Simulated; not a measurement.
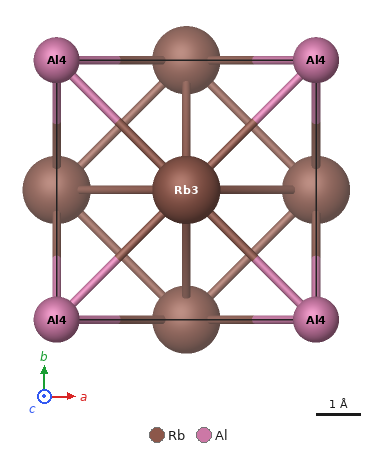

This is the input geometry for a relaxation of crystalline Rb$_{3}$Al (built on the Cu3Au (L1_2)_221 type). The picture is a ball-and-stick view of the cell of the calculation, seen along the c axis.

Method: DFT PBE, scalar-relativistic, plane waves, PAW; settings changed.

Input file:
```yaml
crystal:
  lattice:
    - [6.0266182952, 0.0, 0.0]
    - [0.0, 6.0266182952, 0.0]
    - [0.0, 0.0, 6.0266182952]
  atoms:
    - { symbol: Rb, position: [0.0, 0.5, 0.5] }
    - { symbol: Rb, position: [0.5, 0.0, 0.5] }
    - { symbol: Rb, position: [0.5, 0.5, 0.0] }
    - { symbol: Al, position: [0.0, 0.0, 0.0] }
basis:
  ecutwfc: 420
kpoints:
  mp_grid: { grid: [8, 8, 8] }
hamiltonian:
  xc: pbe
scf:
  occupations: { method: gaussian, width: 0.1 }
  convergence: { dr2_threshold: 1.0e-09 }
output:
  forces: true
  eigenvalues: true
  stress: true
relax:
  adjacent_minimum: "off"
  f_tol: 0.01
  max_steps: 80
  cell: { stress_tol: 0.05 }
```

Launched with:
```bash
dft run input.yaml --threads 1 --pin off --max-ram 2560MiB --backend cpu --events-out ev --progress --plain --runs-dir out
```

**What does the optimiser find from here?**

No atom moves by more than 0.005 Å relative to the cell. The drawn cell changes as follows: a = b = c 6.027 → 6.103 Å (+1.3 %); the volume changes by +3.9 %. Among the contacts that change: Rb1–Rb2 4.261 → 4.316 Å, Rb1–Al4 4.261 → 4.316 Å. The space group stays Pm-3m (No. 221). The energy falls by 6.2 meV per cell of the calculation in 2 accepted moves (3 points after the start). All forces vanish by symmetry, so only the cell relaxes. Pressure: 0.23 GPa at the start and 0.01 GPa at the end. The SCF was repeated once at an unchanged geometry on a basis and grid sized afresh for the cell, which shifted the energy by 0.2 meV per cell of the calculation at most.

History of the run:

```json
{"step": "0", "E − E(0), meV/atom": "0.00", "pressure, GPa": "0.23", "volume, Å³/atom": "54.722", "note": ""}
{"step": "1", "E − E(0), meV/atom": "-0.52", "pressure, GPa": "0.18", "volume, Å³/atom": "55.130", "note": ""}
{"step": "2", "E − E(0), meV/atom": "-1.49", "pressure, GPa": "0.01", "volume, Å³/atom": "56.837", "note": ""}
{"step": "3", "E − E(0), meV/atom": "-1.54", "pressure, GPa": "0.01", "volume, Å³/atom": "56.837", "note": "same geometry, new basis"}
```

Final geometry:

```
Rb Al
1.0
     6.10329    0.00000    0.00000
     0.00000    6.10329    0.00000
     0.00000    0.00000    6.10329
Rb Al
3 1
Cartesian
  0.0000 3.0516 3.0516
  3.0516 0.0000 3.0516
  3.0516 3.0516 0.0000
  0.0000 0.0000 0.0000
```

After the run, drawn alike:

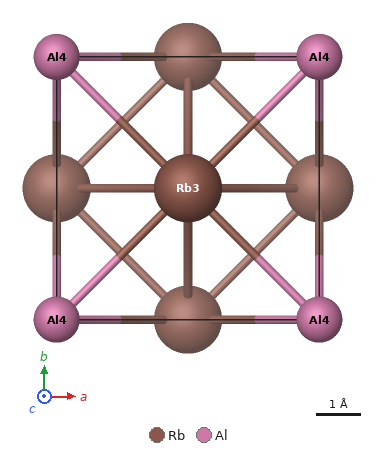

Time and hardware: the run behind this (4 atoms in its input) took 17 s of wall time on one thread of Intel Xeon 6975P-C (Granite Rapids), with a peak memory of 0.5 GiB. The host was shared, so the time is rough. The program was a development build.
